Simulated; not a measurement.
# Te on Pt(111): change of the work function

Aim: the work function of Pt(111) at several coverages of Te (fcc site), and the dipole that each adsorbate carries.

Program: an electronic-structure code. Level of theory: plane-wave DFT, RPBE, built-in PAW, in the first sound run; inputs show where later runs differ. Results are calculated unless marked as measured.

**1. Set-up**

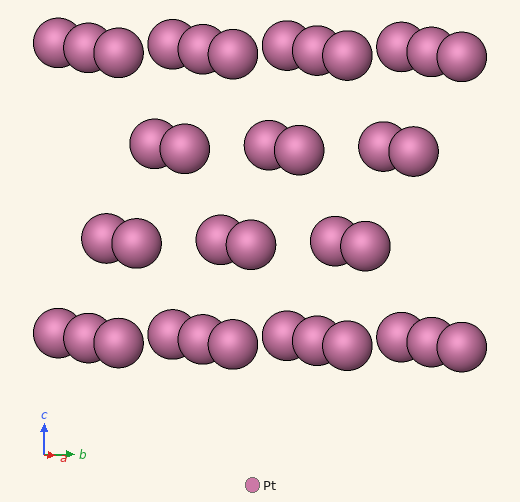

The cell as given, from the side, with the c axis up (platinum pink). 2×3×1 cells are drawn. Some periodic images of atoms are drawn too.

The cell holds 4 atoms: 4 Pt. Cell: a = 2.772 Å, b = 2.772 Å, c = 24.790 Å, α = 90.0°, β = 90.0°, γ = 60.0°. Vacuum lies along c.

**2. The clean slab**

The bare slab comes first, as the zero from which every change is counted. The two lowest layers are held at bulk places and the upper ones relax. The dipole correction removes the false field that a one-sided slab makes across the periodic vacuum, so each face gets a flat vacuum level of its own.

input.yaml reads:

```yaml
crystal:
  lattice:
    - [2.7718585823, 0.0, 0.0]
    - [1.3859292911, 2.4004999479, 0.0]
    - [0.0, 0.0, 24.7896391657]
  atoms:
    - { symbol: Pt, position: [0.0, 0.0, 0.3630549013] }
    - { symbol: Pt, position: [0.3333333333, 0.3333333333, 0.4543516338] }
    - { symbol: Pt, position: [0.6666666667, 0.6666666667, 0.5456483662] }
    - { symbol: Pt, position: [0.0, 0.0, 0.6369450987] }
kpoints:
  mp_grid: { grid: [12, 12, 1] }
hamiltonian:
  xc: rpbe
scf:
  occupations: { method: fermi_dirac, width: 0.1 }
  convergence: { dr2_threshold: 1.0e-08 }
efield:
  axis: 3
  dipole_correction: true
  ramp_position: 0.97
  ramp_width: 0.06
relax:
  f_tol: 0.02
  max_steps: 60
  constraints: [{ sites: [0, 1] }]
output:
  write_potential: true
  write_density: true
  volumetric_format: npy
```

On the command line:

```bash
dft run input.yaml --threads 4 --pin off --max-ram 12288MiB --backend cpu --events-out ev --progress --plain --runs-dir out
```

Numbers of over 12 decimals in the logs are rounded to 6 here.

What it wrote:

```text
Engine: dft, aarch64-unknown-linux-gnu
Pseudopotentials: kind: paw
Pseudopotential: Pt, paw, valence charge 18, recommended cutoff 420 eV (normal), Pt.paw
Functional definition: RPBE
  parameter kappa = 0.804
  parameter beta = 0.066725
  exchange = rpbe_x(kappa = kappa, mu = beta*pi^2/3)
  correlation = pbe_c(beta = beta)
Crystal: 4 atoms, lattice volume = 164.946 Å³
Basis set: ecut = 420 eV, 3263 PW (Γ), exchange–correlation on 40×40×360 points (8 copies of the dense FFT grid, shifted against one another)
Bands: 44, of which v1, the nominal top of the filled ones, is band 36 counted from 1 (35 counted from 0)
Symmetry: 6 space group operations
k-points: 19 of 144 (time reversal used)
Non-local potential: Pt, projectors of the file, l = 0: 3, l = 1: 2, l = 2: 2, l = 3: 1
PAW form: soft (Blöchl's): semilocal exchange-correlation on the pseudo side does not see the compensation charge
PAW frozen core: Pt, regenerated for the run's functional, and the local potential with it (the file was generated under x = pbe(κ = 0.804, μ = 0.219515), c = pbe(β = 0.066725))
PAW one-centre angular grid: Pt, 590 points (default); XC on 64 Gauss nodes
Initial density: superposition of atomic densities (neutral atoms: chi_scale 0, normalization atom), corrected by the library's trained network
Initial wavefunctions: pseudopotential atomic-orbital guess
Functional: x = rpbe, c = pbe(β = 0.066725)
SCF iter   1: F=—  HF=-50146.221326 eV  |F-HF|=—  |Δ(HF+E_count)|=         —  Δρ=6.09e-3  dr2=2.81e-1  ethr=1.77e-3  p=-0.000 e·Å  D=-7.16e-15 V/Å  ΔV_dip=0.00 eV  dr2_dipole=3.29e-7  V_vac-E_F(+/−)=5.18/5.18 eV  ⟨swp⟩=8.7  Hψ=3836  notcnv=0  defer=5
efield: sawtooth ramp at fractional position 0.9700 (set: `efield.ramp_position`, or a place that a band, a saddle search or an elastic batch's reference lends), width 0.0600; the density the first Hamiltonian is built on has a dipole p = -0.000 e·Å; the dipole correction subtracts the counter field D = -7.16e-15 V/Å, which shifts the + side's vacuum level by +0.00 eV against the − side's; the planar-averaged density in the ramp window peaks in size at 7.4e-6 e/Å³
preconditioner: auto → LDOS  [metal: Δε(μ)=0.026 eV  Ē_g=7.793 eV  σ=0.100 eV  W_gap=0.07  n_scr=18 (ndim 8)  ℏωp=18.3 eV  f_vac=0.582  D(μ)=6.48/eV (n_scr^D=50)  β→1.0]
SCF iter   2: F=—  HF=-50146.223323 eV  |F-HF|=—  |Δ(HF+E_count)|=   2.00e-3  Δρ=3.66e-3  dr2=3.81e-2  ethr=3.90e-4  p=-0.000 e·Å  D=-2.75e-6 V/Å  ΔV_dip=0.00 eV  dr2_dipole=9.40e-8  V_vac-E_F(+/−)=5.52/5.52 eV  ⟨swp⟩=2.9  Hψ=1287  notcnv=0  defer=18
SCF iter   3: F=—  HF=-50146.218579 eV  |F-HF|=—  |Δ(HF+E_count)|=   4.74e-3  Δρ=1.46e-3  dr2=2.77e-2  ethr=5.30e-5  p=0.000 e·Å  D=6.09e-6 V/Å  ΔV_dip=-0.00 eV  dr2_dipole=2.27e-8  V_vac-E_F(+/−)=5.45/5.45 eV  ⟨swp⟩=2.3  Hψ=1470  notcnv=0  defer=18
SCF iter   4: F=—  HF=-50146.216765 eV  |F-HF|=—  |Δ(HF+E_count)|=   1.81e-3  Δρ=6.98e-4  dr2=2.02e-3  ethr=3.85e-5  p=-0.000 e·Å  D=-6.53e-8 V/Å  ΔV_dip=0.00 eV  dr2_dipole=2.86e-10  V_vac-E_F(+/−)=5.53/5.53 eV  ⟨swp⟩=2.2  Hψ=1189  notcnv=0  defer=18
SCF iter   5: F=—  HF=-50146.216578 eV  |F-HF|=—  |Δ(HF+E_count)|=   1.87e-4  Δρ=3.43e-4  dr2=1.33e-4  ethr=2.80e-6  p=-0.000 e·Å  D=-2.96e-7 V/Å  ΔV_dip=0.00 eV  dr2_dipole=5.91e-10  V_vac-E_F(+/−)=5.52/5.52 eV  ⟨swp⟩=2.1  Hψ=1171  notcnv=0  defer=18
SCF iter   6: F=—  HF=-50146.216621 eV  |F-HF|=—  |Δ(HF+E_count)|=   4.34e-5  Δρ=5.29e-5  dr2=1.56e-5  ethr=1.85e-7  p=-0.000 e·Å  D=-3.39e-7 V/Å  ΔV_dip=0.00 eV  dr2_dipole=9.02e-11  V_vac-E_F(+/−)=5.50/5.50 eV  ⟨swp⟩=2.5  Hψ=1288  notcnv=0  defer=18
SCF iter   7: F=—  HF=-50146.216631 eV  |F-HF|=—  |Δ(HF+E_count)|=   9.48e-6  Δρ=1.65e-5  dr2=2.19e-7  ethr=2.17e-8  p=-0.000 e·Å  D=-7.12e-8 V/Å  ΔV_dip=0.00 eV  dr2_dipole=5.29e-11  V_vac-E_F(+/−)=5.50/5.50 eV  ⟨swp⟩=2.2  Hψ=1212  notcnv=0  defer=18
SCF iter   8: F=—  HF=-50146.216624 eV  |F-HF|=—  |Δ(HF+E_count)|=   7.36e-6  Δρ=4.49e-6  dr2=1.46e-8  ethr=3.04e-10  p=0.000 e·Å  D=7.52e-9 V/Å  ΔV_dip=-0.00 eV  dr2_dipole=1.03e-11  V_vac-E_F(+/−)=5.50/5.50 eV  ⟨swp⟩=3.4  Hψ=1865  notcnv=0  defer=18
SCF iter   9: F=-50146.216624 eV  HF=-50146.216624 eV  |F-HF|=3.53e-9  |Δ(HF+E_count)|=   5.31e-8  Δρ=5.80e-7  dr2=5.34e-10  ethr=1.39e-11  p=-0.000 e·Å  D=-1.16e-8 V/Å  ΔV_dip=0.00 eV  dr2_dipole=6.41e-13  V_vac-E_F(+/−)=5.50/5.50 eV  ⟨swp⟩=10.5  Hψ=6002  notcnv=0
SCF 1 converged in 9 iterations: F = -50146.216624 eV  dr2 = 5.34e-10
  greatest PAW one-centre occupation: 1.000 electrons in one spin orbital (limit 2), on the Pt atom at site 1 (counted from 0), in its partial waves of l = 0
relax step   1: F+E_penalty+E_count = -50146.21662366 eV  Δ(F+E_penalty+E_count) = +0.000e0 eV  max|allowed force component| = 6.710e-1 eV/Å  Δτ_max = 0.0000 Å  (9 SCF iters, accepted)
Initial density: handed on by an earlier stage of this run
Initial wavefunctions: those handed on with the density
iter 1 solved again at ethr=7.14e-4 eV; its pass at ethr=3.10e-3 eV (dr2=5.14e-1 eV) is discarded
SCF iter   1: F=—  HF=-50146.290004 eV  |F-HF|=—  |Δ(HF+E_count)|=         —  Δρ=1.17e-2  dr2=5.34e-1  ethr=7.14e-4  p=0.000 e·Å  D=2.77e-7 V/Å  ΔV_dip=-0.00 eV  dr2_dipole=1.69e-1  V_vac-E_F(+/−)=5.55/5.55 eV  ⟨swp⟩=1.3  Hψ=3314  notcnv=0  defer=9
efield: sawtooth ramp at fractional position 0.9700 (set: `efield.ramp_position`, or a place that a band, a saddle search or an elastic batch's reference lends), width 0.0600; the density the first Hamiltonian is built on has a dipole p = 0.000 e·Å; the dipole correction subtracts the counter field D = 2.77e-7 V/Å, which shifts the + side's vacuum level by -0.00 eV against the − side's; the planar-averaged density in the ramp window peaks in size at 3.0e-6 e/Å³
preconditioner: auto → LDOS  [metal: Δε(μ)=0.020 eV  Ē_g=7.692 eV  σ=0.100 eV  W_gap=0.05  n_scr=18 (ndim 8)  ℏωp=18.3 eV  f_vac=0.575  D(μ)=6.62/eV (n_scr^D=50)  β→1.0]
SCF iter   2: F=—  HF=-50146.284592 eV  |F-HF|=—  |Δ(HF+E_count)|=   5.41e-3  Δρ=5.51e-3  dr2=1.36e-1  ethr=7.14e-4  p=0.004 e·Å  D=4.37e-3 V/Å  ΔV_dip=-0.11 eV  dr2_dipole=2.42e-2  V_vac-E_F(+/−)=5.40/5.51 eV  ⟨swp⟩=2.2  Hψ=1408  notcnv=0  defer=9
SCF iter   3: F=—  HF=-50146.269689 eV  |F-HF|=—  |Δ(HF+E_count)|=   1.49e-2  Δρ=3.22e-3  dr2=5.21e-2  ethr=1.88e-4  p=-0.008 e·Å  D=-8.33e-3 V/Å  ΔV_dip=0.21 eV  dr2_dipole=1.55e-4  V_vac-E_F(+/−)=5.72/5.52 eV  ⟨swp⟩=2.6  Hψ=1456  notcnv=0  defer=9
[...]
SCF iter   5: F=—  HF=-50146.264875 eV  |F-HF|=—  |Δ(HF+E_count)|=   7.99e-6  Δρ=8.10e-5  dr2=6.97e-5  ethr=2.56e-7  p=-0.002 e·Å  D=-1.73e-3 V/Å  ΔV_dip=0.04 eV  dr2_dipole=2.03e-7  V_vac-E_F(+/−)=5.56/5.52 eV  ⟨swp⟩=2.0  Hψ=1191  notcnv=0  defer=17
SCF iter   6: F=—  HF=-50146.264890 eV  |F-HF|=—  |Δ(HF+E_count)|=   1.51e-5  Δρ=4.14e-5  dr2=1.49e-5  ethr=9.69e-8  p=-0.002 e·Å  D=-1.73e-3 V/Å  ΔV_dip=0.04 eV  dr2_dipole=1.28e-7  V_vac-E_F(+/−)=5.56/5.52 eV  ⟨swp⟩=1.1  Hψ=820  notcnv=0  defer=17
SCF iter   7: F=—  HF=-50146.264889 eV  |F-HF|=—  |Δ(HF+E_count)|=   9.54e-7  Δρ=1.58e-5  dr2=1.38e-6  ethr=2.08e-8  p=-0.002 e·Å  D=-1.75e-3 V/Å  ΔV_dip=0.04 eV  dr2_dipole=5.40e-8  V_vac-E_F(+/−)=5.56/5.52 eV  ⟨swp⟩=1.2  Hψ=859  notcnv=0  defer=17
SCF iter   8: F=—  HF=-50146.264890 eV  |F-HF|=—  |Δ(HF+E_count)|=   9.78e-7  Δρ=4.55e-6  dr2=8.68e-8  ethr=1.91e-9  p=-0.002 e·Å  D=-1.74e-3 V/Å  ΔV_dip=0.04 eV  dr2_dipole=1.73e-9  V_vac-E_F(+/−)=5.56/5.52 eV  ⟨swp⟩=1.8  Hψ=1003  notcnv=0  defer=17
SCF iter   9: F=-50146.264890 eV  HF=-50146.264890 eV  |F-HF|=5.26e-9  |Δ(HF+E_count)|=   6.57e-8  Δρ=1.79e-6  dr2=7.92e-9  ethr=1.39e-11  p=-0.002 e·Å  D=-1.74e-3 V/Å  ΔV_dip=0.04 eV  dr2_dipole=1.03e-10  V_vac-E_F(+/−)=5.56/5.52 eV  ⟨swp⟩=8.6  Hψ=6366  notcnv=0
SCF 3 converged in 9 iterations: F = -50146.264890 eV  dr2 = 7.92e-9
relax step   3: F+E_penalty+E_count = -50146.26489025 eV  Δ(F+E_penalty+E_count) = -5.398e-3 eV  max|allowed force component| = 3.077e-2 eV/Å  Δτ_max = 0.0282 Å  (9 SCF iters, accepted)
SCF iter   1: F=—  HF=-50146.265037 eV  |F-HF|=—  |Δ(HF+E_count)|=         —  Δρ=5.49e-4  dr2=1.48e-3  ethr=6.00e-5  p=-0.002 e·Å  D=-1.74e-3 V/Å  ΔV_dip=0.04 eV  dr2_dipole=4.79e-4  V_vac-E_F(+/−)=5.56/5.52 eV  ⟨swp⟩=2.0  Hψ=1337  notcnv=0  defer=20
efield: sawtooth ramp at fractional position 0.9700 (set: `efield.ramp_position`, or a place that a band, a saddle search or an elastic batch's reference lends), width 0.0600; the density the first Hamiltonian is built on has a dipole p = -0.002 e·Å; the dipole correction subtracts the counter field D = -1.74e-3 V/Å, which shifts the + side's vacuum level by +0.04 eV against the − side's; the planar-averaged density in the ramp window peaks in size at 2.6e-6 e/Å³
preconditioner: auto → LDOS  [metal: Δε(μ)=0.017 eV  Ē_g=7.702 eV  σ=0.100 eV  W_gap=0.04  n_scr=18 (ndim 8)  ℏωp=18.3 eV  f_vac=0.576  D(μ)=6.73/eV (n_scr^D=50)  β→1.0]
SCF iter   2: F=—  HF=-50146.265034 eV  |F-HF|=—  |Δ(HF+E_count)|=   3.57e-6  Δρ=2.42e-4  dr2=3.74e-4  ethr=2.05e-6  p=-0.001 e·Å  D=-1.45e-3 V/Å  ΔV_dip=0.04 eV  dr2_dipole=1.01e-4  V_vac-E_F(+/−)=5.55/5.52 eV  ⟨swp⟩=2.0  Hψ=1286  notcnv=0  defer=20
SCF iter   3: F=—  HF=-50146.265011 eV  |F-HF|=—  |Δ(HF+E_count)|=   2.26e-5  Δρ=1.68e-4  dr2=1.35e-4  ethr=5.20e-7  p=-0.002 e·Å  D=-2.18e-3 V/Å  ΔV_dip=0.05 eV  dr2_dipole=3.16e-6  V_vac-E_F(+/−)=5.57/5.52 eV  ⟨swp⟩=2.3  Hψ=1339  notcnv=0  defer=20
SCF iter   4: F=—  HF=-50146.264988 eV  |F-HF|=—  |Δ(HF+E_count)|=   2.29e-5  Δρ=2.98e-5  dr2=5.32e-6  ethr=1.87e-7  p=-0.002 e·Å  D=-1.83e-3 V/Å  ΔV_dip=0.05 eV  dr2_dipole=4.09e-7  V_vac-E_F(+/−)=5.56/5.52 eV  ⟨swp⟩=2.5  Hψ=1266  notcnv=0  defer=20
SCF iter   5: F=—  HF=-50146.264983 eV  |F-HF|=—  |Δ(HF+E_count)|=   5.35e-6  Δρ=1.36e-5  dr2=1.02e-6  ethr=7.40e-9  p=-0.002 e·Å  D=-1.85e-3 V/Å  ΔV_dip=0.05 eV  dr2_dipole=5.18e-8  V_vac-E_F(+/−)=5.56/5.52 eV  ⟨swp⟩=2.9  Hψ=1416  notcnv=0  defer=20
SCF iter   6: F=—  HF=-50146.264983 eV  |F-HF|=—  |Δ(HF+E_count)|=   1.28e-7  Δρ=7.01e-6  dr2=3.03e-7  ethr=1.42e-9  p=-0.002 e·Å  D=-1.85e-3 V/Å  ΔV_dip=0.05 eV  dr2_dipole=2.60e-9  V_vac-E_F(+/−)=5.56/5.52 eV  ⟨swp⟩=1.2  Hψ=859  notcnv=0  defer=20
SCF iter   7: F=—  HF=-50146.264983 eV  |F-HF|=—  |Δ(HF+E_count)|=   4.99e-8  Δρ=2.78e-6  dr2=6.77e-8  ethr=4.20e-10  p=-0.002 e·Å  D=-1.85e-3 V/Å  ΔV_dip=0.05 eV  dr2_dipole=3.39e-10  V_vac-E_F(+/−)=5.56/5.52 eV  ⟨swp⟩=1.2  Hψ=822  notcnv=0  defer=20
SCF iter   8: F=-50146.264983 eV  HF=-50146.264983 eV  |F-HF|=4.94e-9  |Δ(HF+E_count)|=   1.26e-8  Δρ=1.11e-6  dr2=5.18e-9  ethr=1.39e-11  p=-0.002 e·Å  D=-1.85e-3 V/Å  ΔV_dip=0.05 eV  dr2_dipole=3.36e-11  V_vac-E_F(+/−)=5.56/5.52 eV  ⟨swp⟩=8.7  Hψ=5856  notcnv=0
SCF 4 converged in 8 iterations: F = -50146.264983 eV  dr2 = 5.18e-9
relax step   4: F+E_penalty+E_count = -50146.26498296 eV  Δ(F+E_penalty+E_count) = -9.272e-5 eV  max|allowed force component| = 1.502e-3 eV/Å  Δτ_max = 0.0082 Å  (8 SCF iters, accepted)
NSCF: frozen V_eff on 19 k-points
the band table was solved once a step of the walk had ended and its energy, with any forces and stress, was formed, with the checks that follow a solve (4504 applications of the Hamiltonian). They found nothing against the state; the energy, forces and stress were not computed again (output.eigenvalues in the input reference)
WARN: The input density's exchange-correlation potential varies sharply where the density is thin. Do not read a vacuum level from v_tot or v_xc, or from such a field of the output density. On a cell that repeats whose density bears no net charge and no dipole along the vacuum's axis use v_es (v_loc + v_h of the components); under efield.dipole_correction with no amplitude use v_es + v_field, which holds any external [...]
SCF converged after 8 iterations
Free energy (F): -50146.264983 eV
Harris-Foulkes:  -50146.264983 eV  (|F-HF|=4.94e-9)
Internal energy: -50146.046187 eV  (E = F + TS)
E sigma→0 (E₀):  -50146.155585 eV
Entropy (-TS):   -0.218796 eV (-54.699 meV/atom)
Fermi energy:    5.017140 eV
Dipole field:    D = -0.001841 V/Å  (p = -0.001679 e·Å, saw-weighted, corrected)
Work function:   Φ+ = 5.5624 eV   Φ− = 5.5168 eV
Levels:          The Fermi level and band energies are counted from a zero that moves with the ramp; work functions are not
--- Per-component energies (eV) ---
  E_band       = -1807.185843
  E_kinetic    = 2546.626036
  E_local      = -122792.884379  (includes V_loc(G=0)·N_el)
  E_nonlocal   = 797.591604
  E_hartree    = 59999.769350
  E_xc         = -1045.587401
  E_vxc        = -1207.280513  (∫ρ·V_xc dr)
  E_paw        = -37870.510990  (= ΣΔE_a)
  E_vpaw       = -1150.797601  (= ΣTr[D̂ρ^β])
  E_aug_tail   = 0.000847  (compensation charges beyond the density's cutoff)
  E_efield     = 0.000002  (sawtooth field / dipole correction)
  E_vefield    = 0.008336  (∫n·V_field dr)
  E_ewald      = 48219.098031
  E_core_change = -0.149285  (= ΣΔE_core)
  E_smearing   = -0.218796  (= −TS)
  E_closure    = 0.000000  (closes the sum)
  Σ components = -50146.264983   (vs F -50146.264983, Δ=0.00e0)
--- Forces (eV/Å), atoms counted from 1 ---
  atom   1  Pt    -0.00000000    -0.00000000    -0.66166041
  atom   2  Pt     0.00000000    -0.00000000     0.66456586
  atom   3  Pt    -0.00000000    -0.00000000    -0.00150195
  atom   4  Pt    -0.00000000     0.00000000    -0.00139059
  max |Σ_I F_I| component: 1.29e-5 eV/Å
--- Band table (eV; the first three rows and the last of 19) ---
  k-point 0: bands = [... 32 lower, 3.5290, 3.8879, 3.8879, 4.5965, 4.5965, 4.6178, 4.9824, 4.9824, ... 4 higher]
  k-point 1: bands = [... 32 lower, 3.4170, 3.7205, 3.8872, 3.9971, 4.3682, 4.5895, 4.9915, 5.5428, ... 4 higher]
  k-point 2: bands = [... 32 lower, 3.1925, 3.3072, 3.6458, 3.8511, 4.5633, 4.7248, 5.0105, 6.4717, ... 4 higher]
  k-point 18: bands = [... 32 lower, 4.3835, 4.7026, 4.7180, 4.7381, 10.0339, 10.0479, 10.0614, 10.7834, ... 4 higher]
--- Relaxed structure (4 steps of the walk, 4 accepted, 0 SCFs on fresh bases) ---
  F+E_penalty+E_count = -50146.26498296 eV   max|allowed force component| = 1.502e-3 eV/Å
  atoms:
    - { symbol: Pt, position: [0.0, 0.0, 0.363055] }
    - { symbol: Pt, position: [0.333333, 0.333333, 0.454352] }
    - { symbol: Pt, position: [0.666667, 0.666667, 0.548652] }
    - { symbol: Pt, position: [2.7281480099497183e-18, -1.364074004974859e-18, 0.644084] }
```

Elapsed: 19 s, on 4 threads of Arm Neoverse V1, shared host; peak memory 0.49 GiB; 72 s of CPU time.

Relaxation path:

```tsv
step	energy less that of the first step (eV)	largest force component (eV/Å)
1	0.0000	0.6710
2	-0.0429	0.3254
3	-0.0483	0.0308
4	-0.0484	0.0015
```

The run keeps the 6 symmetry operations that it works with, so distortions that break them were not tested.

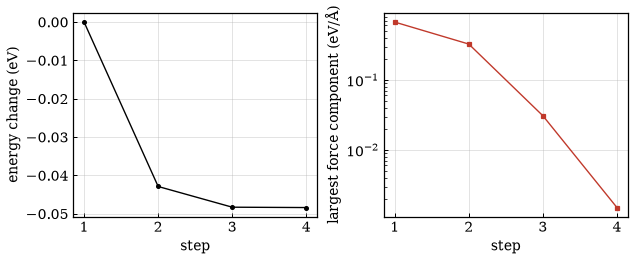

Energy and largest force along the relaxation.

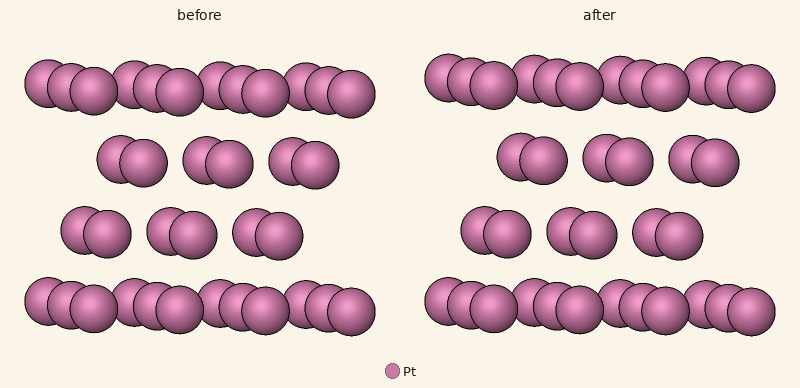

The structure before and after the relaxation, drawn at the same scale.

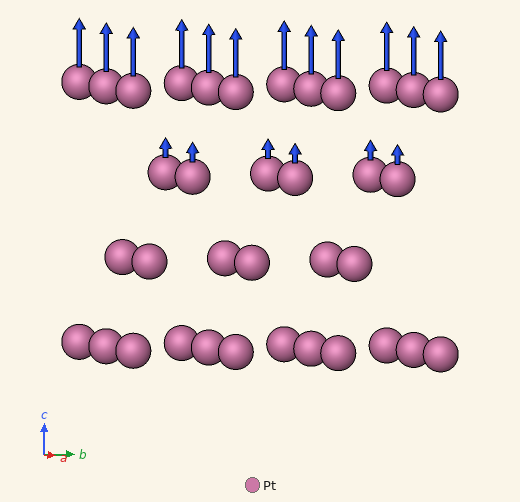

Displacements in the relaxation, exaggerated; the longest in the cell stands for 0.18 Å. 2×3×1 cells are drawn. Some periodic images of atoms are drawn too.

The atoms that moved most (Å):

```tsv
atom	dx	dy	dz	length
Pt4	0.000	0.000	0.177	0.177
Pt3	0.000	0.000	0.074	0.074
```

The relaxed structure:

```xyz
4
Lattice="2.7719 0.0000 0.0000 1.3859 2.4005 0.0000 0.0000 0.0000 24.7896" Properties=species:S:1:pos:R:3
Pt    0.0000    0.0000    9.0000
Pt    1.3859    0.8002   11.2632
Pt    2.7719    1.6003   13.6009
Pt    0.0000    0.0000   15.9666
```

Numbers from this step:

```yaml
energy_at_zero_smearing: -50146.1556 eV
work_function_upper_face: 5.562 eV
work_function_lower_face: 5.517 eV
dipole_along_the_normal: -0.001679 e·Å
step_between_the_vacuum_levels: 0.04565 eV
```

Running mean over 2.263 Å of the planar mean; the ramp of the sawtooth is left out. Table of electron's electrostatic potential energy less the Fermi level by z:

```tsv
z (Å)	electron's electrostatic potential energy less the Fermi level (eV)
4	5.52
5	5.51
6	5.45
7	4.45
8	-5.07
9	-11.7
10	-12.1
11	-12.2
12	-11.6
13	-11.7
14	-11.7
15	-10.8
16	-11.4
17	-4.55
18	4.61
19	5.51
20	5.56
21	5.56
```

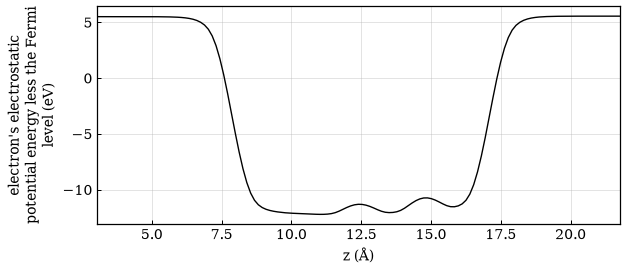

Electron's electrostatic potential energy less the Fermi level against z.

The relaxation took 4 steps and lowered the energy by 0.048 eV; the largest force on the free atoms ends at 0.0015 eV/Å.

The work function of the upper face is 5.56 eV.

[end of part 1 of 6]

[Logs are printed without paths, hosts, clocks, repeated set-up lines and the standing remarks that a program may print on its own settings, such as how far it seeks lower states.]

[Hosts, paths, dates, database ids (printed as entryN), source tags and the programs' standing remarks are cut or masked in the printed files.]

[Maps of the electrostatic potential energy from the program leave out the sawtooth potential of an applied field or a dipole correction, so their vacuum need not be flat; planar profiles and work functions include it.]
